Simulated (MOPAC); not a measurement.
**Run report: CH5ClOSi (charge +1), single-point calculation**

- system: CH5ClOSi, charge +1, multiplicity 2
- method: PM6-D3, unrestricted, dispersion D3 (MOPAC 23.2.5)

The geometry was optimised with PM6-D3.

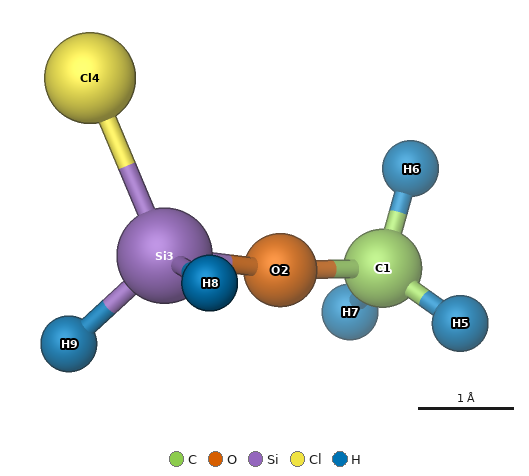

The structure (ball-and-stick view, seen at a tilt; atoms are numbered from 1 in the order of the input). Bond lengths as drawn: Cl–Si 2.03 Å, C–H 1.10 Å, C–O 1.40 Å, H–Si 1.45 Å and O–Si 1.55 Å.

The input (input.mop):
```
PM6-D3 CHARGE=1 UHF DOUBLET DISP 1SCF AUX(PRECISION=6) T=10M THREADS=1
CH5ClOSi

C -0.892933 1 1.277946 1 0.435542 1
O -0.017344 1 0.310690 1 -0.079987 1
Si 0.930732 1 -0.847112 1 -0.493825 1
Cl 1.145098 1 -2.244814 1 0.958600 1
H -0.508141 1 2.263198 1 0.132584 1
H -0.904783 1 1.173503 1 1.530848 1
H -1.887517 1 1.087809 1 0.004936 1
H 2.222898 1 -0.254122 1 -0.758000 1
H 0.340610 1 -1.474649 1 -1.655303 1
```

Hardware: 1 thread of Arm Neoverse N1, 90 GiB of memory available, shared host.

Run as:
```bash
mopac input.mop
```

Log:
```
MOPAC v23.2.5
PM6-D3 CALCULATION RESULTS

 *  PM6-D3     - CORRECT DISPERSION USING D3 METHOD
 *  DOUBLET    - SPIN STATE DEFINED AS A DOUBLET
 *  UHF        - UNRESTRICTED HARTREE-FOCK CALCULATION
 *
 *
 *
 *                 CHARGE ON SYSTEM = +1
 *
 *
 *
 *  1SCF       - DO 1 SCF AND THEN STOP
 *  THREADS=1  - MULTI-THREADING NOT USED
 *  AUX        - OUTPUT AUXILIARY INFORMATION
 *  DISP       - PRINT DISPERSION AND HYDROGEN BOND ENERGIES
PM6-D3 CHARGE=1 UHF DOUBLET DISP 1SCF AUX(PRECISION=6) T=10M THREADS=1
 CH5ClOSi

   ATOM   CHEMICAL          X               Y               Z
  NUMBER   SYMBOL      (ANGSTROMS)     (ANGSTROMS)     (ANGSTROMS)

     1       C         -0.89293300  *   1.27794600  *   0.43554200  *
     2       O         -0.01734400  *   0.31069000  *  -0.07998700  *
     3      Si          0.93073200  *  -0.84711200  *  -0.49382500  *
     4      Cl          1.14509800  *  -2.24481400  *   0.95860000  *
     5       H         -0.50814100  *   2.26319800  *   0.13258400  *
     6       H         -0.90478300  *   1.17350300  *   1.53084800  *
     7       H         -1.88751700  *   1.08780900  *   0.00493600  *
     8       H          2.22289800  *  -0.25412200  *  -0.75800000  *
     9       H          0.34061000  *  -1.47464900  *  -1.65530300  *

          CARTESIAN COORDINATES

    NO.       ATOM           X           Y           Z

     1         C         -0.8929      1.2779      0.4355
     2         O         -0.0173      0.3107     -0.0800
     3        Si          0.9307     -0.8471     -0.4938
     4        Cl          1.1451     -2.2448      0.9586
     5         H         -0.5081      2.2632      0.1326
     6         H         -0.9048      1.1735      1.5308
     7         H         -1.8875      1.0878      0.0049
     8         H          2.2229     -0.2541     -0.7580
     9         H          0.3406     -1.4746     -1.6553

           Empirical Formula: C H5 O Si Cl  =     9 atoms

      MOLECULAR POINT GROUP   :   C1

 DOUBLET STATE CALCULATION

          UHF CALCULATION, NO. OF ALPHA ELECTRONS =   13
                           NO. OF BETA  ELECTRONS =   12

 -------------------------------------------------------------------------------
 PM6-D3 CHARGE=1 UHF DOUBLET DISP 1SCF AUX(PRECISION=6) T=10M THREADS=1
 CH5ClOSi

     1SCF WAS SPECIFIED, SO BFGS WAS NOT USED
     SCF FIELD WAS ACHIEVED

                              PM6-D3 CALCULATION

          FINAL HEAT OF FORMATION =        121.42541 KCAL/MOL =     508.04393 KJ/MOL

          TOTAL ENERGY            =     -18490.12106 KCAL/MOL = ELECTRONIC ENERGY + CORE-CORE REPULSION
          ENERGY OF ATOMS         =      18613.28865 KCAL/MOL
                              SUM =        123.16759 KCAL/MOL
          DISPERSION ENERGY       =         -1.71301 KCAL/MOL
          H-BOND ENERGY           =         -0.02917 KCAL/MOL
                              SUM =        121.42541 KCAL/MOL = FINAL HEAT OF FORMATION

          TOTAL ENERGY            =       -801.80754 EV
          ELECTRONIC ENERGY       =      -2248.74953 EV
          CORE-CORE REPULSION     =       1446.94199 EV
          COSMO AREA              =        126.99 SQUARE ANGSTROMS
          COSMO VOLUME            =        114.78 CUBIC ANGSTROMS

          IONIZATION POTENTIAL    =         16.301788 EV
          ALPHA SOMO LUMO (EV)    =        -16.529 -5.153
          BETA  SOMO LUMO (EV)    =        -16.302-10.046
          NO. OF ALPHA ELECTRONS  =         13
          NO. OF BETA  ELECTRONS  =         12
          MOLECULAR WEIGHT        =         96.5884         POINT GROUP:  C1

          MOLECULAR DIMENSIONS (Angstroms)

            Atom       Atom       Distance
            H     5   Cl     4     4.87213
            H     6    H     9     3.64335
            H     7    H     8     3.30337

          SCF CALCULATIONS        =          1

          WALL-CLOCK TIME         =      0.031 SECONDS
          COMPUTATION TIME        =      0.031 SECONDS

   ATOM   CHEMICAL          X               Y               Z
  NUMBER   SYMBOL      (ANGSTROMS)     (ANGSTROMS)     (ANGSTROMS)

     1       C         -0.89293300  *   1.27794600  *   0.43554200  *
     2       O         -0.01734400  *   0.31069000  *  -0.07998700  *
     3      Si          0.93073200  *  -0.84711200  *  -0.49382500  *
     4      Cl          1.14509800  *  -2.24481400  *   0.95860000  *
     5       H         -0.50814100  *   2.26319800  *   0.13258400  *
     6       H         -0.90478300  *   1.17350300  *   1.53084800  *
     7       H         -1.88751700  *   1.08780900  *   0.00493600  *
     8       H          2.22289800  *  -0.25412200  *  -0.75800000  *
     9       H          0.34061000  *  -1.47464900  *  -1.65530300  *

                             CARTESIAN COORDINATES

   1    C       -0.892933000     1.277946000     0.435542000
   2    O       -0.017344000     0.310690000    -0.079987000
   3   Si        0.930732000    -0.847112000    -0.493825000
   4   Cl        1.145098000    -2.244814000     0.958600000
   5    H       -0.508141000     2.263198000     0.132584000
   6    H       -0.904783000     1.173503000     1.530848000
   7    H       -1.887517000     1.087809000     0.004936000
   8    H        2.222898000    -0.254122000    -0.758000000
   9    H        0.340610000    -1.474649000    -1.655303000

           Empirical Formula: C H5 O Si Cl  =     9 atoms

      MOLECULAR POINT GROUP   :   C1

          ALPHA EIGENVALUES
 -35.65402 -31.24832 -30.30412 -24.33844 -21.58676 -21.46770 -21.17018 -18.49996
 -18.16429 -17.11567 -16.93432 -16.65023 -16.52871  -5.15305  -5.03425  -4.50116
  -4.27480  -3.12812  -3.11583  -2.55516  -1.61920  -1.30950   0.45894   0.96834
   0.97870   1.42308  80.77704  80.81468  81.04584  81.30618  81.33942

           BETA EIGENVALUES
 -35.43182 -30.58327 -29.95063 -23.82477 -21.36354 -21.30538 -20.50553 -17.50845
 -17.18935 -16.79355 -16.40497 -16.30179 -10.04632  -5.13154  -5.04355  -4.23809
  -4.09947  -3.10581  -3.08992  -2.46766  -1.03723  -0.47797   0.50433   0.97253
   0.98173   1.43017  80.90037  81.06039  81.07260  81.56497  81.56564

              NET ATOMIC CHARGES AND DIPOLE CONTRIBUTIONS

  ATOM NO.   TYPE          CHARGE      No. of ELECS.   s-Pop       p-Pop       d-Pop
    1          C          -0.117865        4.1179     1.10931     3.00855
    2          O          -0.409367        6.4094     1.60877     4.80059
    3         Si           0.700842        3.2992     1.07308     1.27140     0.95468
    4         Cl           0.029265        6.9707     1.99383     4.97421     0.00269
    5          H           0.173502        0.8265     0.82650
    6          H           0.170479        0.8295     0.82952
    7          H           0.173615        0.8264     0.82638
    8          H           0.139864        0.8601     0.86014
    9          H           0.139664        0.8603     0.86034
 DIPOLE           X         Y         Z       TOTAL
 POINT-CHG.     0.082     2.083    -3.028     3.676
 HYBRID         0.169    -0.301     0.055     0.350
 SUM            0.252     1.781    -2.973     3.475

          ATOMIC ORBITAL ELECTRON POPULATIONS

     Atom    s        px        py        pz      x^2-y^2     xz        z^2       yz        xy
    1  C   1.10931   0.97399   0.93035   1.10421
    2  O   1.60877   1.57116   1.53806   1.69138
    3 Si   1.07308   0.43711   0.38506   0.44923   0.24261   0.11866   0.13205   0.24203   0.21932
    4 Cl   1.99383   1.74113   1.60699   1.62610   0.00039   0.00029   0.00052   0.00112   0.00037
    5  H   0.82650
    6  H   0.82952
    7  H   0.82638
    8  H   0.86014
    9  H   0.86034

                    (SZ)    =    0.500000
                    (S**2)  =    0.771439

          ATOMIC ORBITAL SPIN POPULATIONS

    Atom   Total    s     px     py     pz   x^2-y^2  xz     z^2    yz     xy
         Atomic
    1  C -0.0108 -0.001 -0.004 -0.005 -0.001
    2  O  0.0627  0.002  0.034  0.016  0.011
    3 Si  0.0791 -0.076  0.029  0.010 -0.008  0.006  0.042  0.050  0.029 -0.003
    4 Cl  0.2043  0.000  0.130  0.050  0.025 -0.000 -0.000 -0.000 -0.000 -0.000
    5  H  0.0017  0.002
    6  H  0.0007  0.001
    7  H  0.0037  0.004
    8  H  0.3295  0.329
    9  H  0.3292  0.329

 *                    *
 * JOB ENDED NORMALLY *
 *                    *

 TOTAL JOB TIME:             0.04 SECONDS

 == MOPAC DONE ==
```

Summary:

| quantity | value |
| --- | --- |
| outcome | converged |
| total energy | −29.465884 hartree |
| dispersion energy | −0.002730 hartree |
| heat of formation | 121.43 kcal/mol |
| basis functions | 31 |
| ⟨S²⟩ | 0.771 |
| peak memory | 0.097 GiB |

Notes:

MOPAC's energies along a path are heats of formation.
